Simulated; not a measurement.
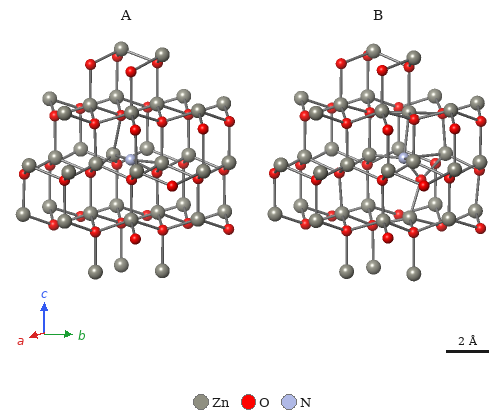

Two geometries of a defect cell of composition Zn$_{48}$O$_{48}$N (cell charge −1), drawn at one scale. One is the start of a relaxation, the other its converged end. A ball-and-stick model of the atoms within 5.8 Å of the atom that moves most (axes of the cell of the calculation (origin shifted)), seen slightly off an axis.

Theory: DFT, PBEsol, PAW, plane waves. (plane-wave cutoff 420 eV; k-point mesh 1 × 1 × 1; mesh shifted by (0.25, 0.25, 0.25); no spin polarisation; atoms relaxed in a fixed cell; force threshold 0.03 eV/Å; at most 80 steps)

> Which geometry has the lower energy?

Structure B is the relaxed one. After 12 geometry steps the energy has fallen by 27.022 eV per cell of the calculation. Largest force component: 96 eV/Å at the start, 0.015 eV/Å at the end. The N atom moves most: 1.02 Å roughly along [−1 2 0]. By element the largest moves are N 1.02 Å, Zn 0.95 Å, O 0.78 Å. The cell doesn't change. Some distances before and after: Zn–Zn 2.248 → 3.135 Å, O–Zn 1.090 → 1.969 Å, N–Zn 2.952 → 2.198 Å, O–Zn 1.996 → 2.667 Å. New bonds form, among them: N–Zn (2.95 → 2.20 Å). Among the angles between lasting bonds that change: Zn–N–O 63.3° → 104.1°, Zn–O–Zn 110.0° → 146.0°, Zn–O–N 127.1° → 93.4°.

Limits of the set-up: the cell is charged, on a uniform background, and energies carry no finite-size correction.

Timing: the run behind this (97 atoms in its input, 3 SCF iterations) needed 12 s on one NVIDIA GB200 GPU, with 8 threads of Arm Neoverse V2. Launch command: `dft run in.yaml --threads 8 --pin off --max-ram 118750MiB --runs-dir r --events-out ev --progress --plain --backend cuda --devices 0, --max-vram 170GiB`. The host was shared with other jobs. The program was a development build.
